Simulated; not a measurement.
## Geometry relaxation of C

C (2 atoms in the cell), computed with DFT, LDA, plane waves, PAW, no spin polarisation.

The structure was built on a prototype by a generator; it need not be a known phase.

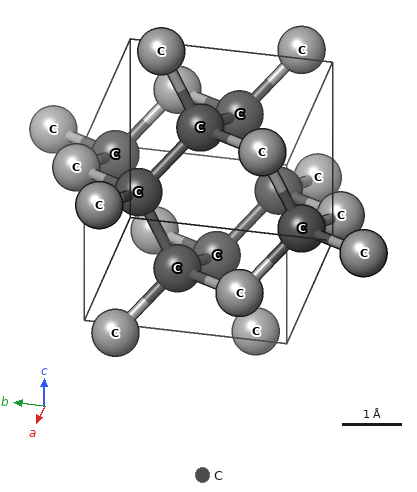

The input geometry (ball-and-stick view of the cell 4 times as large as that of the calculation, set on its symmetry axes, seen at an oblique angle; neighbours outside the cell are drawn fainter). Near neighbours in the crystal (not all of them lie inside the picture): C has 4 C at 1.55 Å.

## Summary

```tsv
quantity	value
outcome	converged
space group (tolerance 0.01 Å)	Fd-3m (227)
electrons treated	8
free energy	−485.9852 eV
Fermi energy	15.670 eV
pressure	0.00 GPa
final volume	11.01 Å³
largest force (length of the vector) at the end	under 0.001 eV/Å
final cell	a = 2.497 Å, b = 2.497 Å, c = 2.497 Å, α = 60.00°, β = 60.00°, γ = 60.00°
hardware	1 thread of Arm Neoverse V1, 112 GiB of memory available, shared host
wall time	10 s
peak memory	0.28 GiB
```

## Remarks

Settings chosen away from the usual ones: scf.mixing.algorithm = "anderson", scf.mixing.beta = 0.3.

## Input file
```yaml
crystal:
  lattice:
    - [0.0, 1.7863159877, 1.7863159877]
    - [1.7863159877, 0.0, 1.7863159877]
    - [1.7863159877, 1.7863159877, 0.0]
  atoms:
    - { symbol: C, position: [-0.125, -0.125, -0.125] }
    - { symbol: C, position: [0.125, 0.125, 0.125] }
kpoints:
  mp_grid: { grid: [20, 20, 20] }
scf:
  occupations: { method: fermi_dirac, width: 0.08 }
  mixing: { algorithm: anderson, beta: 0.3 }
hamiltonian:
  xc: lda
  pseudopotentials: { kind: paw }
output:
  forces: true
  stress: true
relax:
  f_tol: 0.005
  max_steps: 40
  cell: {}
```

Command:
```bash
dft run input.yaml --threads 1 --pin off --max-ram 2048MiB --backend cpu --events-out ev --progress --plain --runs-dir out
```

## Log
```
Engine: dft, aarch64-unknown-linux-gnu
Pseudopotentials: kind: paw
Pseudopotential: C, paw, valence charge 4, recommended cutoff 420 eV (normal), C.paw
Functional definition: SPW92
  exchange = slater_x
  correlation = pw_c
Crystal: 2 atoms, lattice volume = 11.400 Å³
Basis set: ecut = 420 eV, 229 PW (Γ)
Bands: 8, of which v1, the nominal top of the filled ones, is band 4 counted from 1 (3 counted from 0)
Symmetry: 48 space group operations
Space group: Fd-3m (ITA 227), of the structure as read, at distance tolerance 2.3e-5 Å
k-points: 256 of 8000
Non-local potential: C, projectors of the file, l = 0: 2, l = 1: 2, l = 2: 1
PAW form: soft (Blöchl's): semilocal exchange-correlation on the pseudo side does not see the compensation charge
PAW frozen core: C, regenerated for the run's functional, and the local potential with it (the file was generated under x = pbe(κ = 0.804, μ = 0.2195149727645171), c = pbe(β = 0.06672455060314922))
PAW one-centre angular grid: C, 110 points (default); XC on 64 Gauss nodes
Initial density: superposition of atomic densities (neutral atoms: chi_scale 0, normalization atom), corrected by the library's trained network
Initial wavefunctions: pseudopotential atomic-orbital guess
Functional: x = slater, c = lda
SCF iter   1: F=—  HF=-485.967042 eV  |F-HF|=—  |Δ(HF+E_count)|=         —  Δρ=7.08e-3  dr2=1.96e-3  ethr=1.77e-3  ⟨swp⟩=4.6  Hψ=13166  notcnv=0
preconditioner: auto → none  [insulator: Δε(μ)=4.090 eV  Ē_g=19.408 eV  σ=0.080 eV  W_gap=1.00  n_scr=0 (ndim 8)  ℏωp=31.1 eV  f_vac=0.000  D(μ)=0.00/eV (n_scr^D=0)  ε∞_Penn≈3.6]
SCF iter   2: F=—  HF=-485.966701 eV  |F-HF|=—  |Δ(HF+E_count)|=   3.41e-4  Δρ=4.81e-3  dr2=8.93e-4  ethr=2.45e-5  ⟨swp⟩=1.0  Hψ=4096  notcnv=0  κ⁻¹=1.0e0(r=1)
SCF iter   3: F=—  HF=-485.966446 eV  |F-HF|=—  |Δ(HF+E_count)|=   2.55e-4  Δρ=2.25e-4  dr2=2.31e-6  ethr=1.12e-5  ⟨swp⟩=1.0  Hψ=2048  notcnv=0  κ⁻¹=3.4e-4(r=2)
SCF iter   4: F=—  HF=-485.966446 eV  |F-HF|=—  |Δ(HF+E_count)|=   3.81e-7  Δρ=1.05e-4  dr2=3.58e-7  ethr=1.25e-9  ⟨swp⟩=4.2  Hψ=6214  notcnv=0  κ⁻¹=1.3e-5(r=3)
SCF iter   5: F=-485.966446 eV  HF=-485.966446 eV  |F-HF|=1.32e-8  |Δ(HF+E_count)|=   5.38e-8  Δρ=2.13e-5  dr2=2.50e-8  ethr=1.25e-9  ⟨swp⟩=4.0  Hψ=6136  notcnv=0
SCF 1 converged in 5 iterations: F = -485.966446 eV  dr2 = 2.50e-8
  greatest PAW one-centre occupation: 0.635 electrons in one spin orbital (limit 2), on the C atom at site 1 (counted from 0), in its partial waves of l = 0
relax step   1: F+E_penalty+E_count = -485.96644620 eV  Δ(F+E_penalty+E_count) = +0.000e0 eV  max|allowed force component| = 3.701e-17 eV/Å  Δτ_max = 0.0000 Å  P = -15.154 GPa  Ω = 11.400 Å³  (5 SCF iters, dr2 threshold 1.00e-7 eV, accepted)
Crystal: 2 atoms, lattice volume = 11.162 Å³
Initial density: handed on by an earlier stage of this run
Initial wavefunctions: those handed on with the density
iter 1 solved again at ethr=4.10e-5 eV; its pass at ethr=3.10e-3 eV (dr2=3.28e-3 eV) is discarded
SCF iter   1: F=—  HF=-485.985568 eV  |F-HF|=—  |Δ(HF+E_count)|=         —  Δρ=5.84e-3  dr2=3.23e-3  ethr=4.10e-5  ⟨swp⟩=1.0  Hψ=15250  notcnv=0
preconditioner: auto → none  [insulator: Δε(μ)=4.182 eV  Ē_g=19.726 eV  σ=0.080 eV  W_gap=1.00  n_scr=0 (ndim 8)  ℏωp=31.4 eV  f_vac=0.000  D(μ)=0.00/eV (n_scr^D=0)  ε∞_Penn≈3.5]
SCF iter   2: F=—  HF=-485.984644 eV  |F-HF|=—  |Δ(HF+E_count)|=   9.24e-4  Δρ=3.44e-3  dr2=1.14e-3  ethr=4.04e-5  ⟨swp⟩=1.0  Hψ=2048  notcnv=0  κ⁻¹=1.0e0(r=1)
SCF iter   3: F=—  HF=-485.984144 eV  |F-HF|=—  |Δ(HF+E_count)|=   4.99e-4  Δρ=2.94e-4  dr2=4.37e-6  ethr=1.42e-5  ⟨swp⟩=2.4  Hψ=3149  notcnv=0  κ⁻¹=1.4e-5(r=2)
SCF iter   4: F=—  HF=-485.984149 eV  |F-HF|=—  |Δ(HF+E_count)|=   4.17e-6  Δρ=2.36e-4  dr2=5.31e-6  ethr=2.50e-9  ⟨swp⟩=4.9  Hψ=6617  notcnv=0  κ⁻¹=9.2e-7(r=3)
SCF iter   5: F=-485.984146 eV  HF=-485.984146 eV  |F-HF|=2.61e-8  |Δ(HF+E_count)|=   2.23e-6  Δρ=2.73e-5  dr2=7.27e-8  ethr=2.50e-9  ⟨swp⟩=2.9  Hψ=7529  notcnv=0
SCF 2 converged in 5 iterations: F = -485.984146 eV  dr2 = 7.27e-8
  greatest PAW one-centre occupation: 0.638 electrons in one spin orbital (limit 2), on the C atom at site 1 (counted from 0), in its partial waves of l = 0
relax step   2: F+E_penalty+E_count = -485.98414629 eV  Δ(F+E_penalty+E_count) = -1.770e-2 eV  max|allowed force component| = 1.099e-16 eV/Å  Δτ_max = 0.0000 Å  P = -5.877 GPa  Ω = 11.162 Å³  energy of the carried Pulay correction = +1.969e-3 eV  (5 SCF iters, dr2 threshold 2.00e-7 eV, accepted)
Crystal: 2 atoms, lattice volume = 11.016 Å³
Basis set: ecut = 420 eV, 181 PW (Γ)
iter 1 solved again at ethr=1.65e-5 eV; its pass at ethr=3.10e-3 eV (dr2=1.32e-3 eV) is discarded
SCF iter   1: F=—  HF=-485.988524 eV  |F-HF|=—  |Δ(HF+E_count)|=         —  Δρ=3.74e-3  dr2=1.30e-3  ethr=1.65e-5  ⟨swp⟩=1.0  Hψ=14927  notcnv=0
preconditioner: auto → none  [insulator: Δε(μ)=4.202 eV  Ē_g=19.920 eV  σ=0.080 eV  W_gap=1.00  n_scr=0 (ndim 8)  ℏωp=31.6 eV  f_vac=0.000  D(μ)=0.00/eV (n_scr^D=0)  ε∞_Penn≈3.5]
SCF iter   2: F=—  HF=-485.988153 eV  |F-HF|=—  |Δ(HF+E_count)|=   3.71e-4  Δρ=2.20e-3  dr2=4.58e-4  ethr=1.63e-5  ⟨swp⟩=1.0  Hψ=2048  notcnv=0  κ⁻¹=1.0e0(r=1)
SCF iter   3: F=—  HF=-485.987952 eV  |F-HF|=—  |Δ(HF+E_count)|=   2.01e-4  Δρ=1.89e-4  dr2=1.78e-6  ethr=5.72e-6  ⟨swp⟩=2.4  Hψ=3141  notcnv=0  κ⁻¹=1.4e-5(r=2)
SCF iter   4: F=—  HF=-485.987954 eV  |F-HF|=—  |Δ(HF+E_count)|=   1.44e-6  Δρ=1.52e-4  dr2=2.16e-6  ethr=2.50e-9  ⟨swp⟩=4.6  Hψ=6349  notcnv=0  κ⁻¹=8.7e-7(r=3)
SCF iter   5: F=-485.987953 eV  HF=-485.987953 eV  |F-HF|=1.23e-8  |Δ(HF+E_count)|=   9.07e-7  Δρ=1.84e-5  dr2=3.27e-8  ethr=2.50e-9  ⟨swp⟩=2.6  Hψ=7335  notcnv=0
SCF 3 converged in 5 iterations: F = -485.987953 eV  dr2 = 3.27e-8
  greatest PAW one-centre occupation: 0.641 electrons in one spin orbital (limit 2), on the C atom at site 1 (counted from 0), in its partial waves of l = 0
relax step   3: F+E_penalty+E_count = -485.98795277 eV  Δ(F+E_penalty+E_count) = -3.806e-3 eV  max|allowed force component| = 1.989e-16 eV/Å  Δτ_max = 0.0000 Å  P = +0.258 GPa  Ω = 11.016 Å³  energy of the carried Pulay correction = +3.195e-3 eV  (5 SCF iters, dr2 threshold 2.00e-7 eV, accepted)
Crystal: 2 atoms, lattice volume = 11.022 Å³
iter 1 solved again at ethr=2.17e-8 eV; its pass at ethr=3.10e-3 eV (dr2=1.74e-6 eV) is discarded
SCF iter   1: F=—  HF=-485.987908 eV  |F-HF|=—  |Δ(HF+E_count)|=         —  Δρ=1.37e-4  dr2=1.71e-6  ethr=2.17e-8  ⟨swp⟩=1.0  Hψ=14292  notcnv=0
preconditioner: auto → none  [insulator: Δε(μ)=4.178 eV  Ē_g=19.911 eV  σ=0.080 eV  W_gap=1.00  n_scr=0 (ndim 8)  ℏωp=31.6 eV  f_vac=0.000  D(μ)=0.00/eV (n_scr^D=0)  ε∞_Penn≈3.5]
SCF iter   2: F=—  HF=-485.987908 eV  |F-HF|=—  |Δ(HF+E_count)|=   4.98e-7  Δρ=8.07e-5  dr2=5.99e-7  ethr=2.14e-8  ⟨swp⟩=1.0  Hψ=2048  notcnv=0  κ⁻¹=1.0e0(r=1)
SCF iter   3: F=-485.987907 eV  HF=-485.987907 eV  |F-HF|=9.96e-11  |Δ(HF+E_count)|=   2.73e-7  Δρ=6.42e-6  dr2=2.02e-9  ethr=2.08e-9  ⟨swp⟩=2.0  Hψ=7247  notcnv=0
SCF 4 converged in 3 iterations: F = -485.987907 eV  dr2 = 2.02e-9
relax step   4: F+E_penalty+E_count = -485.98790740 eV  Δ(F+E_penalty+E_count) = +4.536e-5 eV  max|allowed force component| = 1.989e-16 eV/Å  Δτ_max = 0.0000 Å  P = +0.004 GPa  Ω = 11.022 Å³  energy of the carried Pulay correction = +3.145e-3 eV  (3 SCF iters, dr2 threshold 1.67e-7 eV, accepted)
Initial wavefunctions: pseudopotential atomic-orbital guess (no wavefunctions were taken with the density)
iter 1 solved again at ethr=4.51e-8 eV; its pass at ethr=3.10e-3 eV (dr2=3.61e-6 eV) is discarded
SCF iter   1: F=—  HF=-485.985200 eV  |F-HF|=—  |Δ(HF+E_count)|=         —  Δρ=3.14e-4  dr2=1.54e-6  ethr=4.51e-8  ⟨swp⟩=2.5  Hψ=18928  notcnv=0
preconditioner: auto → none  [insulator: Δε(μ)=4.174 eV  Ē_g=19.912 eV  σ=0.080 eV  W_gap=1.00  n_scr=0 (ndim 8)  ℏωp=31.6 eV  f_vac=0.000  D(μ)=0.00/eV (n_scr^D=0)  ε∞_Penn≈3.5]
SCF iter   2: F=—  HF=-485.985200 eV  |F-HF|=—  |Δ(HF+E_count)|=   2.99e-7  Δρ=2.18e-4  dr2=7.00e-7  ethr=1.93e-8  ⟨swp⟩=1.0  Hψ=2048  notcnv=0  κ⁻¹=1.0e0(r=1)
SCF iter   3: F=—  HF=-485.985200 eV  |F-HF|=—  |Δ(HF+E_count)|=   4.51e-7  Δρ=2.65e-5  dr2=1.49e-8  ethr=8.75e-9  ⟨swp⟩=2.0  Hψ=3072  notcnv=0  κ⁻¹=3.9e-4(r=2)
SCF iter   4: F=—  HF=-485.985200 eV  |F-HF|=—  |Δ(HF+E_count)|=   5.32e-9  Δρ=4.19e-6  dr2=8.17e-10  ethr=1.86e-10  ⟨swp⟩=1.0  Hψ=2048  notcnv=0  κ⁻¹=6.7e-6(r=3)
SCF iter   5: F=—  HF=-485.985200 eV  |F-HF|=—  |Δ(HF+E_count)|=  2.71e-10  Δρ=1.04e-6  dr2=9.19e-11  ethr=1.02e-11  ⟨swp⟩=2.0  Hψ=3072  notcnv=0  κ⁻¹=1.7e-7(r=4)
SCF iter   6: F=-485.985200 eV  HF=-485.985200 eV  |F-HF|=5.12e-13  |Δ(HF+E_count)|=  4.11e-11  Δρ=9.38e-8  dr2=7.08e-13  ethr=1.00e-12  ⟨swp⟩=5.0  Hψ=7174  notcnv=0
SCF 5 converged in 6 iterations: F = -485.985200 eV  dr2 = 7.08e-13
relax step   5: F+E_penalty+E_count = -485.98520039 eV  Δ(F+E_penalty+E_count) = +2.707e-3 eV  max|allowed force component| = 2.359e-16 eV/Å  Δτ_max = 0.0000 Å  P = -0.395 GPa  Ω = 11.022 Å³  stress off target by 3.95e-1 GPa  SCF on the basis re-selected at this cell (its energy is not comparable with the rows above)  (6 SCF iters)
basis re-selected at this cell: Δ(F+E_penalty+E_count) = +2.707e-3 eV, ΔP = -0.399 GPa vs the last step (what re-selecting the basis moved, of the pressure what is left beyond the Pulay correction that the steps carried, after the strain that the cell walked since its last selection, with what the two solves' SCF thresholds leave and, on support functions, any second-order correction that the steps lacked; it is no measure of the basis error at this ecutwfc). This SCF's stress stands 3.95e-1 GPa from its target on what of the cell is left free (relax.cell.stress_tol is 5.00e-2 GPa) and its largest allowed force component is 2.36e-16 eV/Å (relax.f_tol is 5.00e-3 eV/Å): not within both, so this SCF does not close the relaxation
Crystal: 2 atoms, lattice volume = 11.013 Å³
iter 1 solved again at ethr=6.73e-8 eV; its pass at ethr=3.10e-3 eV (dr2=5.38e-6 eV) is discarded
SCF iter   1: F=—  HF=-485.985290 eV  |F-HF|=—  |Δ(HF+E_count)|=         —  Δρ=2.39e-4  dr2=5.30e-6  ethr=6.73e-8  ⟨swp⟩=1.0  Hψ=14285  notcnv=0
preconditioner: auto → none  [insulator: Δε(μ)=4.178 eV  Ē_g=19.924 eV  σ=0.080 eV  W_gap=1.00  n_scr=0 (ndim 8)  ℏωp=31.6 eV  f_vac=0.000  D(μ)=0.00/eV (n_scr^D=0)  ε∞_Penn≈3.5]
SCF iter   2: F=—  HF=-485.985288 eV  |F-HF|=—  |Δ(HF+E_count)|=   1.51e-6  Δρ=1.40e-4  dr2=1.86e-6  ethr=6.62e-8  ⟨swp⟩=1.0  Hψ=2048  notcnv=0  κ⁻¹=1.0e0(r=1)
SCF iter   3: F=-485.985287 eV  HF=-485.985287 eV  |F-HF|=1.71e-9  |Δ(HF+E_count)|=   8.18e-7  Δρ=1.20e-5  dr2=7.13e-9  ethr=2.50e-9  ⟨swp⟩=2.3  Hψ=7306  notcnv=0
SCF 6 converged in 3 iterations: F = -485.985287 eV  dr2 = 7.13e-9
relax step   6: F+E_penalty+E_count = -485.98528720 eV  Δ(F+E_penalty+E_count) = -8.681e-5 eV  max|allowed force component| = 4.395e-17 eV/Å  Δτ_max = 0.0000 Å  P = +0.001 GPa  Ω = 11.013 Å³  energy of the carried Pulay correction = +7.547e-5 eV  (3 SCF iters, dr2 threshold 2.00e-7 eV, accepted)
iter 1 solved again at ethr=1.68e-8 eV; its pass at ethr=3.10e-3 eV (dr2=1.34e-6 eV) is discarded
SCF iter   1: F=—  HF=-485.985229 eV  |F-HF|=—  |Δ(HF+E_count)|=         —  Δρ=1.42e-5  dr2=8.31e-9  ethr=1.68e-8  ⟨swp⟩=3.3  Hψ=19676  notcnv=0
preconditioner: auto → none  [insulator: Δε(μ)=4.176 eV  Ē_g=19.924 eV  σ=0.080 eV  W_gap=1.00  n_scr=0 (ndim 8)  ℏωp=31.6 eV  f_vac=0.000  D(μ)=0.00/eV (n_scr^D=0)  ε∞_Penn≈3.5]
SCF iter   2: F=—  HF=-485.985229 eV  |F-HF|=—  |Δ(HF+E_count)|=  1.33e-11  Δρ=9.75e-6  dr2=3.94e-9  ethr=1.04e-10  ⟨swp⟩=1.1  Hψ=2107  notcnv=0  κ⁻¹=1.0e0(r=1)
SCF iter   3: F=-485.985229 eV  HF=-485.985229 eV  |F-HF|=5.06e-12  |Δ(HF+E_count)|=  1.42e-10  Δρ=4.71e-7  dr2=5.77e-12  ethr=1.00e-12  ⟨swp⟩=4.8  Hψ=8555  notcnv=0
SCF 7 converged in 3 iterations: F = -485.985229 eV  dr2 = 5.77e-12
relax step   7: F+E_penalty+E_count = -485.98522878 eV  Δ(F+E_penalty+E_count) = +5.842e-5 eV  max|allowed force component| = 1.018e-16 eV/Å  Δτ_max = 0.0000 Å  P = -0.005 GPa  Ω = 11.013 Å³  stress off target by 4.73e-3 GPa  SCF on the basis re-selected at this cell (its energy is not comparable with the rows above)  (3 SCF iters)
```

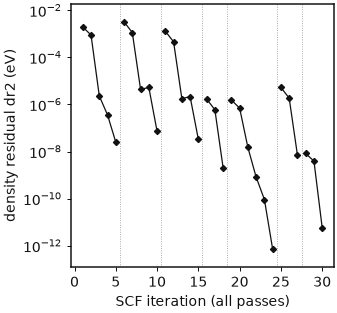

Convergence of the self-consistent field: density residual dr2 against the SCF iteration. The dotted lines part the SCF passes of the relaxation: geometry steps, rejected trials and re-solves on a re-selected basis. The 7 passes take 3 to 6 iterations each, 30 in all.

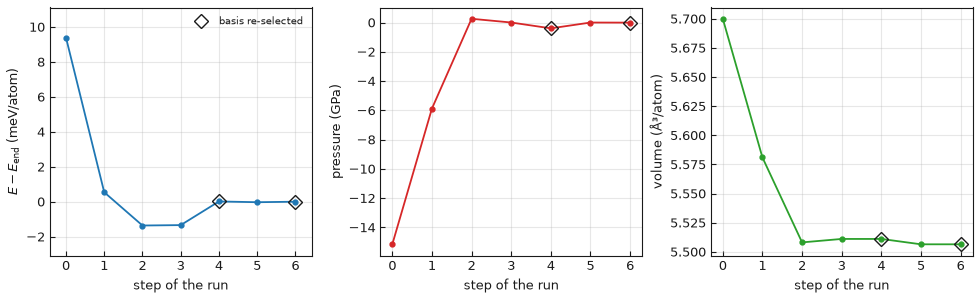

Progress of the relaxation, step by step (the first geometry is step 0 here and step 1 in the log).

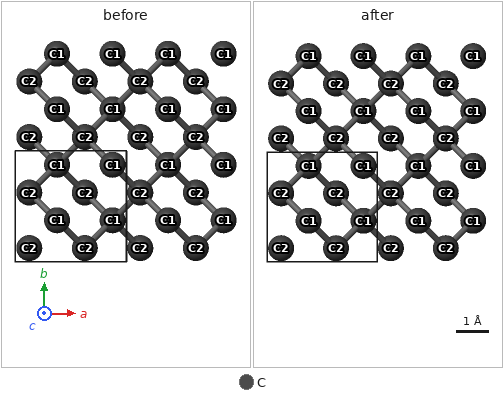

Before (left) and after (right) the relaxation, at one scale (ball-and-stick view of the cell 4 times as large as that of the calculation, set on its symmetry axes, repeated 2 × 2 × 1, along the c axis). No atom moves by more than 0.005 Å relative to the cell. Cell: a = b = c 3.573 → 3.532 Å (−1.1 %). Volume −3.4 %. Distances before and after: C1–C2 1.547 → 1.529 Å. The space group stays Fd-3m (No. 227). The energy falls by 9.4 meV per atom in 4 geometry steps. All forces vanish by symmetry, so only the cell relaxes. The pressure goes from −15.15 to 0.00 GPa. 1 further SCF at an unchanged geometry re-selected the plane-wave basis for the new cell. The energy change given includes the shifts at the re-selections in mid-walk, which come without any move. A last SCF at the same geometry on a re-selected plane-wave basis shifts the energy by +0.0 meV per atom. (Atoms are counted from 1 in the order of the input.)

```
basis re-selected at this cell: Δ(F+E_penalty+E_count) = +5.842e-5 eV, ΔP = -0.006 GPa vs the last step (what re-selecting the basis moved, of the pressure what is left beyond the Pulay correction that the steps carried, after the strain that the cell walked since its last selection, with what the two solves' SCF thresholds leave and, on support functions, any second-order correction that the steps lacked; it is no measure of the basis error at this ecutwfc). This SCF's stress stands 4.73e-3 GPa from its target on what of the cell is left free (relax.cell.stress_tol is 5.00e-2 GPa) and its largest allowed force component is 1.02e-16 eV/Å (relax.f_tol is 5.00e-3 eV/Å): within both
SCF converged after 3 iterations
Stability not checked: this state was not tested for a lower state beside it, because the mixer in use, unlike msr1, does not test its closes by its own steps (another_mixer; see scf.mixing.algorithm and scf.lower_state_search)
Free energy (F): -485.985229 eV
Harris-Foulkes:  -485.985229 eV  (|F-HF|=5.06e-12)
Internal energy: -485.985229 eV  (E = F + TS)
E sigma→0 (E₀):  -485.985229 eV
Fermi energy:    15.670311 eV
--- Per-component energies (eV) ---
  E_band       = 36.062776
  E_kinetic    = 186.504180
  E_local      = -122.219705  (includes V_loc(G=0)·N_el)
  E_nonlocal   = 55.776631
  E_hartree    = 26.159143
  E_xc         = -97.211661
  E_vxc        = -121.033146  (∫ρ·V_xc dr)
  E_paw        = -183.708816  (= ΣΔE_a)
  E_vpaw       = -15.283482  (= ΣTr[D̂ρ^β])
  E_aug_tail   = 0.000017  (compensation charges beyond the density's cutoff)
  E_ewald      = -351.410684
  E_core_change = 0.125665  (= ΣΔE_core)
  E_smearing   = -0.000000  (= −TS)
  E_closure    = 0.000000  (closes the sum)
  Σ components = -485.985229   (vs F -485.985229, Δ=0.00e0)
--- Forces (eV/Å), atoms counted from 1 ---
  atom   1  C      0.00000000     0.00000000    -0.00000000
  atom   2  C     -0.00000000    -0.00000000     0.00000000
  max |Σ_I F_I| component: 7.40e-17 eV/Å
--- Stress (GPa, compression-positive) ---
       -0.004730      -0.000000      -0.000000
       -0.000000      -0.004730      -0.000000
       -0.000000      -0.000000      -0.004730
  P = ⅓ Tr σ = -0.0047 GPa (-0.047 kbar)
--- Relaxed structure (5 steps of the walk, 5 accepted, 2 SCFs on fresh bases) ---
  F+E_penalty+E_count = -485.98522878 eV   max|allowed force component| = 1.018e-16 eV/Å   (the final SCF, on the basis selected at the relaxed cell)
  cell:  # Å, volume = 11.0129 Å³
    - [-3.9011442315109867e-35, 1.765865083507362, 1.765865083507362]
    - [1.765865083507362, -6.568252992329172e-35, 1.765865083507362]
    - [1.765865083507362, 1.765865083507362, -2.7467239864827783e-35]
  atoms:
    - { symbol: C, position: [-0.125, -0.125, -0.125] }
    - { symbol: C, position: [0.125, 0.125, 0.125] }
```

## Trajectory as extended XYZ (Å, eV, eV/Å), 7 frames, from step=1 to step=7
```
2
Lattice="0.0000 1.7863 1.7863 1.7863 0.0000 1.7863 1.7863 1.7863 0.0000" Properties=species:S:1:pos:R:3:forces:R:3 step=1 energy=-485.96645 pressure_GPa=-15.15
C    -0.4466   -0.4466   -0.4466    0.0000   0.0000   0.0000
C     0.4466    0.4466    0.4466    0.0000   0.0000   0.0000
2
Lattice="0.0000 1.7738 1.7738 1.7738 0.0000 1.7738 1.7738 1.7738 0.0000" Properties=species:S:1:pos:R:3:forces:R:3 step=2 energy=-485.98415 pressure_GPa=-5.88
C    -0.4434   -0.4434   -0.4434    0.0000   0.0000   0.0000
C     0.4434    0.4434    0.4434    0.0000   0.0000   0.0000
2
Lattice="0.0000 1.7660 1.7660 1.7660 0.0000 1.7660 1.7660 1.7660 0.0000" Properties=species:S:1:pos:R:3:forces:R:3 step=3 energy=-485.98795 pressure_GPa=0.26
C    -0.4415   -0.4415   -0.4415    0.0000   0.0000   0.0000
C     0.4415    0.4415    0.4415    0.0000   0.0000   0.0000
2
Lattice="0.0000 1.7664 1.7664 1.7664 0.0000 1.7664 1.7664 1.7664 0.0000" Properties=species:S:1:pos:R:3:forces:R:3 step=4 energy=-485.98791 pressure_GPa=0.00
C    -0.4416   -0.4416   -0.4416    0.0000   0.0000   0.0000
C     0.4416    0.4416    0.4416    0.0000   0.0000   0.0000
2
Lattice="0.0000 1.7664 1.7664 1.7664 0.0000 1.7664 1.7664 1.7664 0.0000" Properties=species:S:1:pos:R:3:forces:R:3 step=5 energy=-485.98520 pressure_GPa=-0.40
C    -0.4416   -0.4416   -0.4416    0.0000   0.0000   0.0000
C     0.4416    0.4416    0.4416    0.0000   0.0000   0.0000
2
Lattice="0.0000 1.7659 1.7659 1.7659 0.0000 1.7659 1.7659 1.7659 0.0000" Properties=species:S:1:pos:R:3:forces:R:3 step=6 energy=-485.98529 pressure_GPa=0.00
C    -0.4415   -0.4415   -0.4415    0.0000   0.0000   0.0000
C     0.4415    0.4415    0.4415    0.0000   0.0000   0.0000
2
Lattice="0.0000 1.7659 1.7659 1.7659 0.0000 1.7659 1.7659 1.7659 0.0000" Properties=species:S:1:pos:R:3:forces:R:3 step=7 energy=-485.98523 pressure_GPa=-0.00
C    -0.4415   -0.4415   -0.4415    0.0000   0.0000   0.0000
C     0.4415    0.4415    0.4415    0.0000   0.0000   0.0000
```
